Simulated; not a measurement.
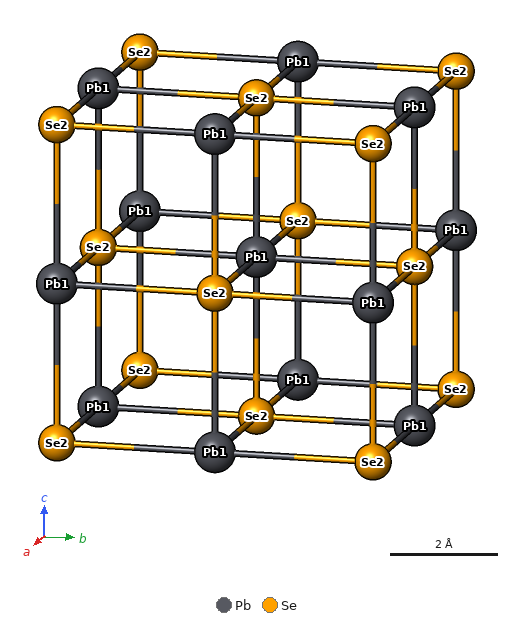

*The input geometry (ball-and-stick view of the cell 4 times as large as that of the calculation, set on its symmetry axes, seen slightly off an axis; atoms are numbered from 1 in the order of the input). An atom can appear more than once, as a periodic image.*

Near neighbours in the periodic cell (some may lie outside the picture): Pb has 6 Se at 3.06 Å; Se has 6 Pb at 3.06 Å.

# PbSe: single-point calculation

- system: PbSe (Fm-3m, 2 atoms in the cell)
- method: DFT, PBE, plane waves, PAW, no spin polarisation

The structure was built on a prototype by a generator; it need not be a known phase. Figures and captions count atoms from 1; the log counts them from 0 in places.

Output
```
Engine: dft, aarch64-unknown-linux-gnu
Pseudopotentials: kind: paw
Pseudopotential: Pb, paw, valence charge 14, recommended cutoff 420 eV (normal), Pb.paw
Pseudopotential: Se, paw, valence charge 16, recommended cutoff 420 eV (normal), Se.paw
Functional definition: PBE
  parameter kappa = 0.804
  parameter beta = 0.06672455060314922
  exchange = pbe_x(kappa = kappa, mu = beta*pi^2/3)
  correlation = pbe_c(beta = beta)
Crystal: 2 atoms, lattice volume = 57.426 Å³
Basis set: ecut = 420 eV, 1139 PW (Γ), exchange–correlation on 60×60×60 points (8 copies of the dense FFT grid, shifted against one another)
Bands: 19, of which v1, the nominal top of the filled ones, is band 15 counted from 1 (14 counted from 0)
Symmetry: 48 space group operations
Space group: Fm-3m (ITA 225), of the structure as read, at distance tolerance 3.9e-5 Å
k-points: 16 of 216
Non-local potential: Pb, projectors of the file, l = 0: 2, l = 1: 2, l = 2: 2, l = 3: 2
Non-local potential: Se, projectors of the file, l = 0: 2, l = 1: 2, l = 2: 3, l = 3: 1
PAW form: soft (Blöchl's): semilocal exchange-correlation on the pseudo side does not see the compensation charge
PAW one-centre angular grid: Pb, 590 points (default); XC on 64 Gauss nodes
PAW one-centre angular grid: Se, 590 points (default); XC on 64 Gauss nodes
Initial density: superposition of atomic densities (neutral atoms: chi_scale 0, normalization atom), corrected by the library's trained network
Initial wavefunctions: pseudopotential atomic-orbital guess
Functional: x = pbe(κ = 0.804, μ = 0.2195149727645171), c = pbe(β = 0.06672455060314922)
SCF iter   1: F=—  HF=-17376.608167 eV  |F-HF|=—  |Δ(HF+E_count)|=         —  Δρ=5.15e-4  dr2=1.43e-4  ethr=1.77e-3  ⟨swp⟩=6.1  Hψ=1486  notcnv=0
preconditioner: auto → none  [insulator: Δε(μ)=0.293 eV  Ē_g=15.323 eV  σ=0.050 eV  W_gap=1.00  n_scr=14 (ndim 8)  ℏωp=21.9 eV  f_vac=0.020  D(μ)=0.00/eV (n_scr^D=0)  ε∞_Penn≈3.0]
SCF iter   2: F=—  HF=-17376.607207 eV  |F-HF|=—  |Δ(HF+E_count)|=   9.60e-4  Δρ=3.64e-4  dr2=4.31e-5  ethr=4.78e-7  ⟨swp⟩=2.4  Hψ=686  notcnv=0
SCF iter   3: F=—  HF=-17376.607206 eV  |F-HF|=—  |Δ(HF+E_count)|=   1.80e-7  Δρ=1.91e-4  dr2=9.46e-6  ethr=1.44e-7  ⟨swp⟩=2.9  Hψ=632  notcnv=0
SCF iter   4: F=—  HF=-17376.607225 eV  |F-HF|=—  |Δ(HF+E_count)|=   1.88e-5  Δρ=4.06e-5  dr2=1.10e-6  ethr=3.15e-8  ⟨swp⟩=2.0  Hψ=544  notcnv=0
SCF iter   5: F=—  HF=-17376.607225 eV  |F-HF|=—  |Δ(HF+E_count)|=   4.04e-7  Δρ=2.43e-5  dr2=3.88e-7  ethr=3.66e-9  ⟨swp⟩=2.4  Hψ=540  notcnv=0
SCF iter   6: F=-17376.607225 eV  HF=-17376.607225 eV  |F-HF|=7.78e-8  |Δ(HF+E_count)|=   1.81e-7  Δρ=1.02e-5  dr2=6.17e-8  ethr=3.33e-10  ⟨swp⟩=6.9  Hψ=1880  notcnv=0
SCF 1 converged in 6 iterations: F = -17376.607225 eV  dr2 = 6.17e-8
  greatest PAW one-centre occupation: 1.000 electrons in one spin orbital (limit 2), on the Se atom at site 1 (counted from 0), in its partial waves of l = 2
SCF converged after 6 iterations
Free energy (F): -17376.607225 eV
Harris-Foulkes:  -17376.607225 eV  (|F-HF|=7.78e-8)
Internal energy: -17376.607224 eV  (E = F + TS)
E sigma→0 (E₀):  -17376.607224 eV
Entropy (-TS):   -0.000000 eV (-0.000 meV/atom)
Fermi energy:    9.152976 eV
--- Per-component energies (eV) ---
  E_band       = -425.739993
  E_kinetic    = 406.206090
  E_local      = -3529.816165  (includes V_loc(G=0)·N_el)
  E_nonlocal   = -245.931941
  E_hartree    = 1643.661778
  E_xc         = -325.817077
  E_vxc        = -231.526784  (∫ρ·V_xc dr)
  E_paw        = -12314.679061  (= ΣΔE_a)
  E_vpaw       = -111.980421  (= ΣTr[D̂ρ^β])
  E_aug_tail   = -0.000500  (compensation charges beyond the density's cutoff)
  E_ewald      = -3010.230349
  E_smearing   = -0.000000  (= −TS)
  E_closure    = 0.000000  (closes the sum)
  Σ components = -17376.607225   (vs F -17376.607225, Δ=0.00e0)
--- Forces (eV/Å), atoms counted from 1 ---
  atom   1  Pb     0.00000000    -0.00000000     0.00000000
  atom   2  Se    -0.00000000     0.00000000     0.00000000
  max |Σ_I F_I| component: 1.84e-28 eV/Å
--- Stress (GPa, compression-positive) ---
        2.302145       0.000000       0.000000
        0.000000       2.302145       0.000000
       -0.000000      -0.000000       2.302145
  P = ⅓ Tr σ = 2.3021 GPa (23.021 kbar)
--- Band table (eV; the first three rows and the last of 16) ---
  k-point 0: bands = ["-38.2170", "-38.2170", "-38.2147", "-38.2147", "-38.2147", "-7.8358", "-7.8358", "-7.8358", "-7.8319", "-7.8319", "-4.5820", "2.7058", "7.1282", "7.1282", "7.1282", "13.7140", "13.7140", "13.7140", "15.5295"]
  k-point 1: bands = ["-38.2170", "-38.2170", "-38.2147", "-38.2147", "-38.2147", "-7.8389", "-7.8389", "-7.8348", "-7.8268", "-7.8268", "-4.3758", "2.0508", "7.2008", "7.2008", "7.5788", "12.1368", "12.6658", "12.6658", "15.3310"]
  k-point 2: bands = ["-38.2170", "-38.2170", "-38.2147", "-38.2146", "-38.2146", "-7.8510", "-7.8510", "-7.8334", "-7.8106", "-7.8106", "-3.8649", "0.8482", "7.3968", "7.3968", "8.3342", "10.3499", "11.2886", "11.2886", "16.0958"]
  k-point 15: bands = ["-38.2170", "-38.2170", "-38.2147", "-38.2146", "-38.2146", "-7.9333", "-7.8388", "-7.8263", "-7.8076", "-7.7913", "-3.1334", "1.1404", "4.3867", "5.2364", "7.3733", "11.9589", "13.3837", "14.4887", "15.5564"]
```

File v_z.tsv
```
# z_ang	v_es[eV]	v_tot[eV]
# format = dft-planar-average/11
# xc	pbe
# density_cutoff_ev	1680
# datasets	Pb=:simpson_from_first_knot:soft	Se=:simpson_from_first_knot:soft
# lattice	0.000000000	3.062151647	3.062151647
# lattice	3.062151647	0.000000000	3.062151647
# lattice	3.062151647	3.062151647	0.000000000
# sites	2
# site	82	3.062151647	3.062151647	3.062151647
# site	34	0.000000000	0.000000000	0.000000000
0.000000	7.552961e0	-2.155331e0
0.144351	7.538248e0	-2.134108e0
0.288702	7.495031e0	-2.074768e0
0.433054	7.433036e0	-1.987207e0
0.577405	7.372366e0	-1.888682e0
0.721756	7.380413e0	-1.758929e0
0.866107	7.426383e0	-1.658251e0
1.010458	7.258474e0	-1.833420e0
1.154810	6.661203e0	-2.494427e0
1.299161	5.678448e0	-3.613528e0
1.443512	4.614766e0	-4.885177e0
1.587863	3.740971e0	-6.000600e0
1.732215	3.129622e0	-6.840343e0
1.876566	2.757362e0	-7.392510e0
2.020917	2.567991e0	-7.693538e0
2.165268	2.511757e0	-7.787121e0
2.309619	2.567991e0	-7.693538e0
2.453971	2.757362e0	-7.392510e0
2.598322	3.129622e0	-6.840343e0
2.742673	3.740971e0	-6.000600e0
2.887024	4.614766e0	-4.885177e0
3.031375	5.678448e0	-3.613528e0
3.175727	6.661203e0	-2.494427e0
3.320078	7.258474e0	-1.833420e0
3.464429	7.426383e0	-1.658251e0
3.608780	7.380413e0	-1.758929e0
3.753132	7.372366e0	-1.888682e0
3.897483	7.433036e0	-1.987207e0
4.041834	7.495031e0	-2.074768e0
4.186185	7.538248e0	-2.134108e0
```

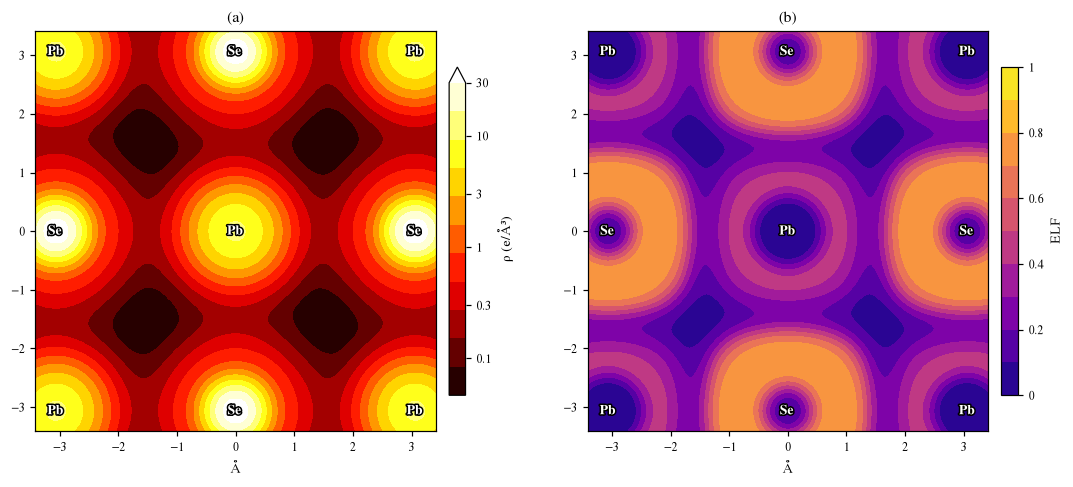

*(a) valence pseudo-density; (b) ELF on the (010) plane of the conventional cell.*

Pb–Se (3.06 Å): ρ is about 0.21 e/Å³ halfway; the ELF peaks at about 0.80 in the valence shell of Se, 0.8 Å from its nucleus, and drops to about 0.25 between the two atoms. Away from the nuclei the density in this plane falls to 0.05 e/Å³ at its lowest. The fields are those of the smooth PAW valence density.

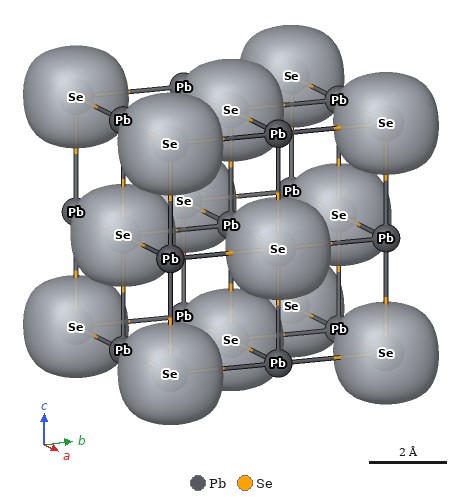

*Isosurface of the ELF at 0.55 (grey), seen slightly off an axis. Core shells and regions of very low density are left out. Sticks mark near contacts. The outline is the cell set on symmetry axes.*

Profiles from the grid: Pb–Se (3.06 Å): the ELF peaks at about 0.80 in the valence shell of Se, 0.8 Å from its nucleus, and drops to about 0.25 between the two atoms.

The run was set up as follows.

Input file
```yaml
crystal:
  lattice:
    - [0.0, 3.0621516472, 3.0621516472]
    - [3.0621516472, 0.0, 3.0621516472]
    - [3.0621516472, 3.0621516472, 0.0]
  atoms:
    - { symbol: Pb, position: [0.5, 0.5, 0.5] }
    - { symbol: Se, position: [0.0, 0.0, 0.0] }
basis:
  ecutwfc: 420
  ecutrho_ratio: 4
kpoints:
  mp_grid: { grid: [6, 6, 6] }
hamiltonian:
  xc: pbe
scf:
  occupations: { method: gaussian, width: 0.05 }
  algorithm: density_mixing
output:
  forces: true
  stress: true
  write_density: true
  write_potential: true
  elf: true
  volumetric_format: npy
```

Command:
```bash
dft run input.yaml --threads 4 --pin off --max-ram 8192MiB --backend cpu --events-out ev --progress --plain --runs-dir out
```

Summary

```tsv
quantity	value
outcome	converged
space group (tolerance 0.01 Å)	Fm-3m (225)
electrons treated	30
free energy	−17376.6072 eV
Fermi energy	9.153 eV
pressure	2.30 GPa
largest force (length of the vector)	under 0.001 eV/Å
hardware	4 threads of Arm Neoverse V1, 24 GiB of memory available, shared host
wall time	0.61 s (CPU time 1.8 s)
peak memory	0.33 GiB
```

Notes

Settings chosen away from the usual ones: scf.algorithm = "density_mixing". Spin–orbit coupling is left out, which matters for Pb.
